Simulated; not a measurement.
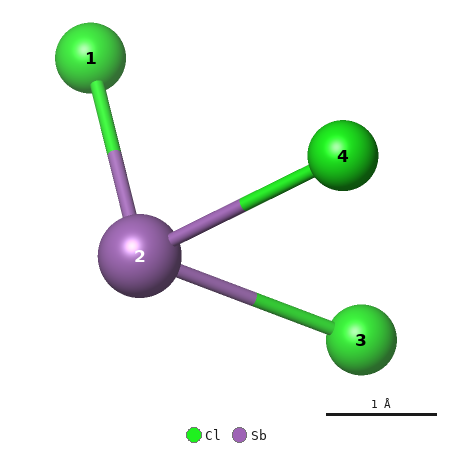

The picture comes from a calculation with the program.

Orthographic view with a scale bar. Geometry: moved along internal coordinates away from the minimum.

Give an XYZ file in the frame of the picture: x to the right, y up, z towards the viewer, origin at the mean of the atomic positions.

```xyz
4
SbCl3
Cl  -1.30   1.31  -1.11
Sb  -0.86  -0.49   0.30
Cl   1.16  -1.25  -0.58
Cl   1.00   0.43   1.39
```

The run behind this (4 atoms in its input) took 0.95 s of wall time on 4 threads (processor not recorded). The program was a development build.
